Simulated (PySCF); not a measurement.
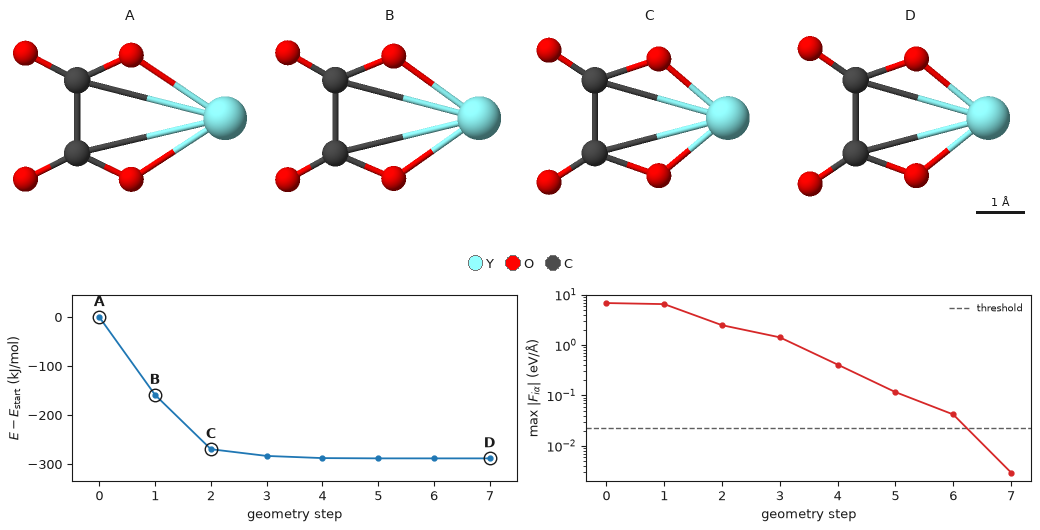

Frames of a relaxation of YC2O4 (charge +1), marked on the history of the run. The picture is a ball-and-stick view, seen face on.

The calculation used RKS PBE0, Y def2-SVP with ECP28, O def2-SVP, C def2-SVP; non-relativistic Hamiltonian with scalar-relativistic core potentials; density fitting (PySCF).

Input
```
mol = gto.M(atom='''
Y      0.00000     0.00000    -1.55662
O      1.33000    -0.00000     0.44118
O     -1.33000     0.00000     0.44118
C      0.78000    -0.00000     1.59118
C     -0.78000     0.00000     1.59118
O      1.35000    -0.00000     2.69118
O     -1.35000     0.00000     2.69118''',
    basis={'Y': 'def2-SVP', 'O': 'def2-SVP', 'C': 'def2-SVP'},
    ecp={'Y': 'def2-SVP'},
    charge=1, spin=0)
mf = dft.RKS(mol, xc='PBE0')
mf.grids.atom_grid = (50, 194)  # f atoms: at least (60, 302), unpruned
mf = mf.density_fit()  # Y def2-universal-JKFIT, O def2-universal-JKFIT, C def2-universal-JKFIT
mf.conv_tol = 1e-08; mf.max_cycle = 55
mf.kernel(dm0)
# quasi-Newton relaxation in Cartesian coordinates to a largest gradient under 0.00045 Eh/bohr, steps kept in the point group
```

Command:
```bash
OMP_NUM_THREADS=2 python run.py
```

> Describe the path.

Y1 moves most after the best rigid fit: 0.36 Å. By element the largest moves are Y 0.36 Å, O 0.14 Å, C 0.03 Å. Among the contacts that change: Y1–O2 2.400 → 1.974 Å, Y1–C4 3.243 → 2.927 Å, O2–C4 1.275 → 1.374 Å, C4–O6 1.239 → 1.176 Å. Bond angles that change, for instance: O2–Y1–O3 67.3° → 78.6°, O2–Y1–C5 47.6° → 54.9°, C5–C4–O6 117.4° → 124.5°. The energy falls by 288.1 kJ/mol in 7 geometry steps. Largest force component: 6.8 eV/Å at the start, 0.003 eV/Å at the end. Cost: 38 s on 2 threads of Arm Neoverse V2 (shared host), peak memory 0.77 GiB. From step 0 to 1: Y1 moves most (0.12 Å), energy −158.7 kJ/mol. From step 1 to 2: Y1 moves most (0.24 Å), energy −110.6 kJ/mol. From step 2 to 7: O atoms move most (0.05 Å), energy −18.7 kJ/mol.

| step | E − E(0), kJ/mol | largest force component, eV/Å |
| --- | --- | --- |
| 0 | 0.00 | 6.8403 |
| 1 | -158.73 | 6.5173 |
| 2 | -269.36 | 2.4870 |
| 3 | -283.07 | 1.4282 |
| 4 | -287.49 | 0.4106 |
| 5 | -288.03 | 0.1168 |
| 6 | -288.06 | 0.0420 |
| 7 | -288.07 | 0.0030 |
